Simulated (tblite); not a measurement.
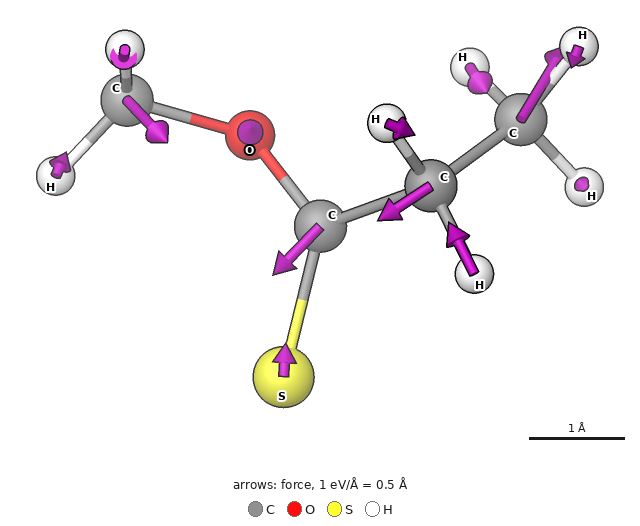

Starting geometry of C4H7OS (multiplicity 2) with the computed forces as purple arrows. A ball-and-stick model, seen face on.

Computed with tblite, GFN2-xTB geometry optimisation, gas phase. 

**Is this structure relaxed? If not, where do the atoms go?**

It isn't relaxed: the largest force vector, on a C atom, is 2.30 eV/Å. The final displacements follow the starting forces only in part (cosine between the two patterns 0.30). The atom that moves furthest after the best rigid fit is an H atom (1.05 Å). Largest moves by element: H 1.05 Å, O 1.02 Å, C 0.36 Å, S 0.28 Å. Near-neighbour distances that change, for instance: C–O 1.398 → 1.309 Å, C–H 1.128 → 1.072 Å, C–O 1.386 → 1.330 Å, C–C 1.490 → 1.532 Å. Bond angles that change, for instance: H–C–H 113.7° → 123.5°, O–C–C 119.9° → 113.3°, O–C–H 114.7° → 121.0°. Among other motions, groups turn about C–O by about 75°, C–C by about 25°, C–C by about 25°. Over 71 geometry steps the energy falls by 33.4 kcal/mol.

Run time: the GFN2-xTB geometry optimisation behind this (13 atoms in its input) took 0.36 s of wall time on one thread of Arm Neoverse V1, with a peak memory of 0.18 GiB. The host was shared with other jobs.
